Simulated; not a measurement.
**ZrH2 (quintet): inputs that go wrong at angle H2–Zr1–H3 = 159.6°**

1 input is run for ZrH2 (quintet) as typed; the log has to tell whether the result can be used and what must change.

Computed with an electronic-structure code, Gaussian basis. Level: the settings change from run to run.

25 further runs of the same task are left out: 18 for a known fault of the program, 7 that didn't finish.

## Step 1: The system

The geometry derives from a PBE0/def2-TZVP stationary point (not a proven minimum). One angle is set to the value named; bond lengths are kept. No spin-orbit coupling is included. Elements past krypton take def2 core potentials.

3 atoms, charge 0, spin multiplicity 5.

Atoms are counted from 1 here; the program's logs count them from 0.

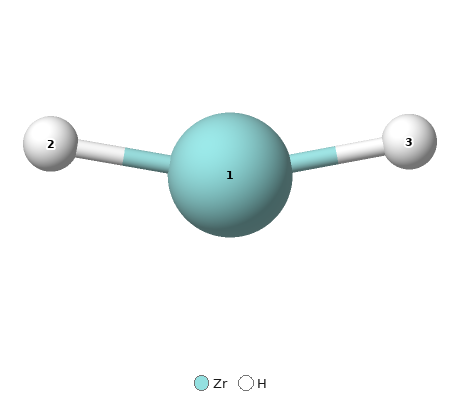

The geometry (zirconium light teal, hydrogen white); atoms are numbered from 1 in the order of the file.

## Step 2: Try 1

The input, in.yaml:

```yaml
crystal:
  periodic: [false, false, false]
  atoms:
    - {symbol: Zr, position_ang: [-0.007538, 0.000000, 0.000000]}
    - {symbol: H, position_ang: [0.341107, 0.000000, -1.937684]}
    - {symbol: H, position_ang: [0.341107, 0.000000, 1.937684]}
basis:
  gaussian: {orbitals: def2-SVP}
magnetization: {spin_polarized: false, initial_magnetization: 4}
hamiltonian: {pseudopotentials: {relativity: scalar}}
correlation: {method: mrci, electrons: outside_noble_gas}
scf: {lower_state_search: full}
```

On the command line:

```bash
dft run in.yaml --threads 1 --pin off --events-out ev --progress --plain --max-ram 2393MiB
```

Standard output:

```text
Error: YAML parse error: error: line 11 column 23: unknown variant `mrci`, expected one of mp2, rpa, ccsd, ccsd_t, bccd, bccd_t, ccsdt, ccsdt_q, ccsdt_q_b, ccsdtq, fci, sc_nevpt2, fic_nevpt4_sd, fic_mrcisd_q, fic_mrcisd_q_relaxed
  --> <input>:11:23
   |
 9 | magnetization: {spin_polarized: false, initial_magnetization: 4}
10 | hamiltonian: {pseudopotentials: {relativity: scalar}}
11 | correlation: {method: mrci, electrons: outside_noble_gas}
   |                       ^ unknown variant `mrci`, expected one of mp2, rpa, ccsd, ccsd_t, bccd, bccd_t, ccsdt, ccsdt_q, ccsdt_q_b, ccsdtq, fci, sc_nevpt2, fic_nevpt4_sd, fic_mrcisd_q, fic_mrcisd_q_relaxed
12 | scf: {lower_state_search: full}
   |
```

Wall time 0.03 s (1 thread of Intel Xeon 6975P-C, shared host).

What is wrong: The run was refused. The method's name isn't one that the program knows. To mend it, name one from the list in the message.

## Step 3: Summary

```tsv
try	level	ended	cause	time
1	'mrci'/def2-SVP	refused	the method's name isn't one that the program knows	0.03 s
```

1 refused.
